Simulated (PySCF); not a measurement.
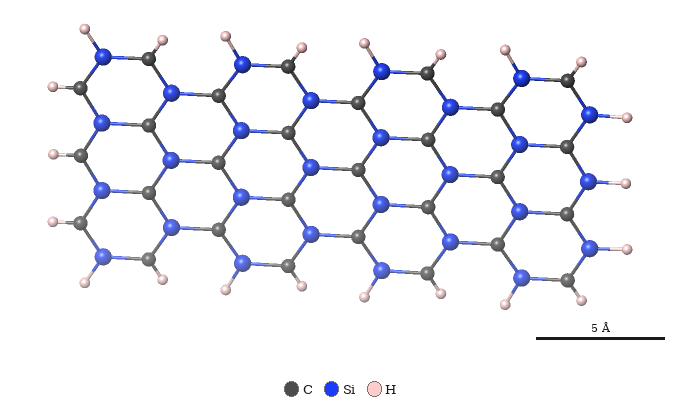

The structure (ball-and-stick view, seen at a tilt).

Run report: C28H22Si28, NMR shielding calculation

C28H22Si28, computed with GIAO KT3/pcSseg-1 NMR shielding, non-relativistic, gas phase (PySCF 2.14.0).

The run did not end well. The geometry comes from this level: GFN2-xTB.

Input file:
```
{"job": {"kind": "nmr", "xc": "KT3", "basis": "pcSseg-1", "pop": false}, "charge": 0, "multiplicity": 1}
C      0.000351    -4.590257    -0.000415
Si    -1.591151    -3.689365    -0.000247
C     -3.201897    -4.581213     0.000550
Si    -3.209349    -6.444092    -0.000260
C     -1.610472    -7.329702    -0.000669
Si     0.000035    -6.460075    -0.000495
C      4.765640    -1.842267    -0.001517
Si     3.197097    -0.940024    -0.001042
C      1.598666    -1.831218    -0.001004
Si     1.591863    -3.689507    -0.000624
C      3.202341    -4.581599    -0.000281
Si     4.746657    -3.640185    -0.001033
C      4.778625     3.648755     0.002085
Si     3.216880     4.558690     0.001149
C      1.609626     3.681031     0.000951
Si     1.596375     1.820281     0.000229
C      3.199421     0.922317    -0.000387
Si     4.754626     1.848825     0.001037
C      1.608997     9.157090     0.001709
Si     0.000378     9.997069     0.002321
C     -1.608263     9.157221     0.002151
Si    -1.604503     7.288982     0.001024
C      0.000542     6.417936     0.001004
Si     1.605681     7.288775     0.001054
C     -1.608291     3.680993     0.000163
Si    -3.215605     4.558649    -0.000007
C     -4.777464     3.648786    -0.000009
Si    -4.753485     1.848886    -0.000068
C     -3.198148     0.922689    -0.000186
Si    -1.595018     1.820325     0.000023
C     -4.787573    -7.339113    -0.000523
Si    -4.774234    -9.136357     0.000219
C     -3.225766   -10.036859     0.000359
Si    -1.611659    -9.186616    -0.000242
Si     0.000646     4.544947     0.000592
C      0.000651     0.927073    -0.000061
C      4.769876     9.178750    -0.001170
Si     3.198959    10.048546     0.001131
C      3.224237     6.425827     0.000281
Si     4.770729     7.369061    -0.001971
C      1.610442    -7.329864    -0.000216
Si     3.209413    -6.444419     0.000645
Si     0.000630    -0.942161    -0.000597
C      4.787358    -7.339921     0.002160
Si     1.611267    -9.186829    -0.000054
C      3.225260   -10.037413     0.000507
Si     4.773904    -9.137174     0.001758
C     -1.597587    -1.830959    -0.000452
Si    -3.196033    -0.939649     0.000115
Si    -3.198155    10.048488     0.002759
C     -4.768868     9.178605     0.001335
Si    -4.769649     7.368942    -0.000313
C     -3.222992     6.425910     0.000013
C     -0.000269   -10.015087    -0.000431
C     -4.764900    -1.841521     0.001204
Si    -4.746188    -3.639538     0.001640
H      5.701619    -1.301823    -0.001679
H      6.061668    -4.306694    -0.001324
H      5.718789     4.181761     0.002882
H      6.061030     1.168238     0.001532
H      0.000621    11.476771     0.002467
H     -5.717614     4.181840     0.000109
H     -6.059759     1.168243    -0.000102
H     -5.721207    -6.793997    -0.000975
H     -6.063264    -9.861289     0.000776
H     -3.228109   -11.119168     0.001154
H      5.701826     9.727995    -0.002012
H      3.146264    11.522247     0.002375
H      6.085015     6.714526    -0.005106
H      5.721101    -6.795002     0.002959
H      3.227395   -11.119746     0.000707
H      6.062865    -9.862269     0.002416
H     -3.145868    11.521850     0.004354
H     -5.700938     9.727520     0.001259
H     -6.083941     6.714130    -0.002114
H     -0.000254   -11.098170     0.000036
H     -5.700874    -1.300931     0.001923
H     -6.061465    -4.305966     0.002924
```

The first line tells a small driver script what to run in PySCF; the rest is the geometry in Å.

Machine: 8 CPU threads, shared host.

Run as:
```bash
OMP_NUM_THREADS=8 python <driver script> task.json out
```

What the program printed:
```
start: PBE on a coarse grid of 84575 points
cycle   1  E = -9177.6963384792  dE =  8.374e+00  |g| = 2.768e+00  |ddm| = 1.110e+01
cycle   2  E = -9154.6695489284  dE =  2.303e+01  |g| = 6.461e+00  |ddm| = 1.982e+01
cycle   3  E = -8865.6721420331  dE =  2.890e+02  |g| = 1.850e+01  |ddm| = 6.528e+01
cycle   4  E = -9080.8106525054  dE = -2.151e+02  |g| = 1.038e+01  |ddm| = 5.169e+01
cycle   5  E = -9161.0107375459  dE = -8.020e+01  |g| = 4.286e+00  |ddm| = 2.798e+01
cycle   6  E = -9179.5972718283  dE = -1.859e+01  |g| = 6.763e-01  |ddm| = 1.154e+01
cycle   7  E = -9179.4361021486  dE =  1.612e-01  |g| = 9.863e-01  |ddm| = 1.897e+00
cycle   8  E = -9179.7739509776  dE = -3.378e-01  |g| = 2.109e-01  |ddm| = 1.312e+00
cycle   9  E = -9179.3828385033  dE =  3.911e-01  |g| = 5.945e-01  |ddm| = 2.073e+00
cycle  10  E = -9179.7698107977  dE = -3.870e-01  |g| = 2.554e-01  |ddm| = 2.055e+00
cycle  11  E = -9179.7863158251  dE = -1.651e-02  |g| = 1.208e-01  |ddm| = 2.269e-01
...
cycle 121  E = -9268.5631683516  dE = -2.123e-04  |g| = 8.661e-03  |ddm| = 2.477e-02
cycle 122  E = -9268.5633262378  dE = -1.579e-04  |g| = 7.579e-03  |ddm| = 2.273e-02
cycle 123  E = -9268.5634854461  dE = -1.592e-04  |g| = 7.018e-03  |ddm| = 2.224e-02
cycle 124  E = -9268.5636515572  dE = -1.661e-04  |g| = 7.177e-03  |ddm| = 2.354e-02
cycle 125  E = -9268.5638414479  dE = -1.899e-04  |g| = 8.058e-03  |ddm| = 2.573e-02
cycle 126  E = -9268.5640661125  dE = -2.247e-04  |g| = 9.529e-03  |ddm| = 2.878e-02
cycle 127  E = -9268.5643341108  dE = -2.680e-04  |g| = 1.179e-02  |ddm| = 3.297e-02
cycle 128  E = -9268.5646623510  dE = -3.282e-04  |g| = 1.451e-02  |ddm| = 3.746e-02
cycle 129  E = -9268.5650518238  dE = -3.895e-04  |g| = 1.707e-02  |ddm| = 4.119e-02
cycle 130  E = -9268.5654915081  dE = -4.397e-04  |g| = 2.019e-02  |ddm| = 4.676e-02
SCF not converged, last energy = -9268.5654915081
```

Outcome:

- outcome: not converged
- total energy: −9268.565492 hartree
- HOMO: −3.27 eV
- LUMO: 3.89 eV
- dipole moment: 35.91 D
- wall time: 3.7 min (CPU time 15 min)
- peak memory: 4.2 GiB

What went wrong:

The run did not converge. At least one of its steps failed, so the values that rest on that step are not results.

Hardware: 8 threads of Intel Xeon 6975P-C. The machine was shared with other jobs.
